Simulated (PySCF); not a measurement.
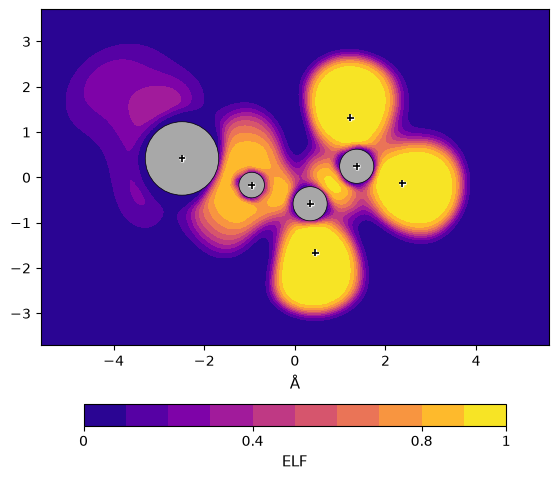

The electron localisation function on a plane through atoms (crosses mark nuclei in the plane; grey discs cover the cores).

The calculation used CAM-B3LYP/def2-SVPD, SCF density, gas phase in PySCF.

Candidates:
A. C$_{6}$H$_{9}$FO
B. C$_{2}$H$_{4}$AlBrO (SMILES C=C[O][AlH][Br])

Which candidate gave the map?

Candidate B: C$_{2}$H$_{4}$AlBrO on the plane of atoms O3, C2 and H8, which holds C, O, Al and H. C–C (1.32 Å): the ELF peaks at about 0.95 between the atoms (a short, multiple covalent bond). C–O (1.35 Å): the ELF peaks at about 0.90 between the atoms (a shared but strongly polarised pair).

Of two timed runs behind this (TDDFT CAM-B3LYP/def2-SVPD; inputs of 9 to 17 atoms), the shorter took 46 s of wall time and the longer 2.1 min, on one thread of Arm Neoverse N1. The hosts were shared with other jobs, which can slow a run.
